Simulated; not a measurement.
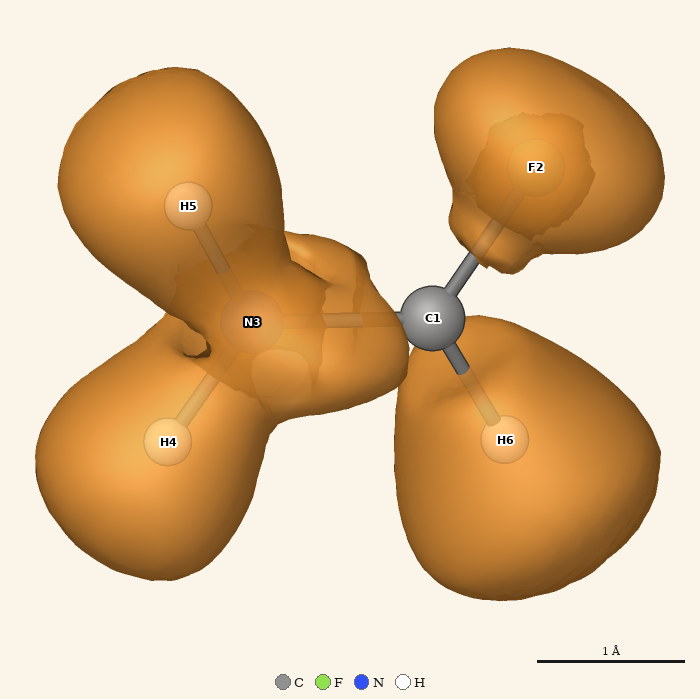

Figure 1: CH$_{3}$FN (SMILES [NH2+]=CF) (charge +1). Isosurface of the ELF at 0.75 (orange), seen at a tilt. Core shells and regions of very low density are left out.

Geometry: B3LYP-D3(BJ)/6-311G**.

Theory: isolated molecule in a Gaussian basis; Kohn-Sham density functional theory, functional PBE0.

Input

```
crystal:
  periodic: [false, false, false]
  atoms:
    - {symbol: C, position_ang: [-0.686324, -1.002795, 0.543900]}
    - {symbol: F, position_ang: [-0.746048, 0.043998, -0.182608]}
    - {symbol: N, position_ang: [-1.754772, -1.485179, 1.057280]}
    - {symbol: H, position_ang: [-1.720825, -2.320191, 1.639035]}
    - {symbol: H, position_ang: [-2.662965, -1.046785, 0.896933]}
    - {symbol: H, position_ang: [0.295919, -1.444666, 0.694626]}
basis:
  gaussian:
    orbitals: def2-TZVPD
magnetization:
  spin_polarized: false
  initial_magnetization: 0
total_charge: 1
hamiltonian:
  xc: pbe0
output:
  forces: true
  orbitals: {seedname: orbitals}
```

Run with:

```sh
dft run input.yaml --threads 1 --pin off --max-ram 2610MiB --events-out events.jsonl --progress --plain --runs-dir runs
```

What do the ELF domains correspond to?

Answer. The ELF exceeds this value in one region around a hydrogen nucleus, one region on F in which the atom's valence shell and bonds are merged and one joined region spread over several atoms (H, N), in which their bonds and any lone pairs are merged.

Values along some short contacts:
C–F (1.28 Å): the ELF peaks at about 0.85 between the atoms: a shared but strongly polarised pair. C–N (1.28 Å): the ELF peaks at about 0.90 between the atoms: a covalent bond.

Time and hardware: the run behind this (6 atoms in its input) took 3.3 s on one thread of Arm Neoverse V1. The host was shared with other jobs. The program was a development build.
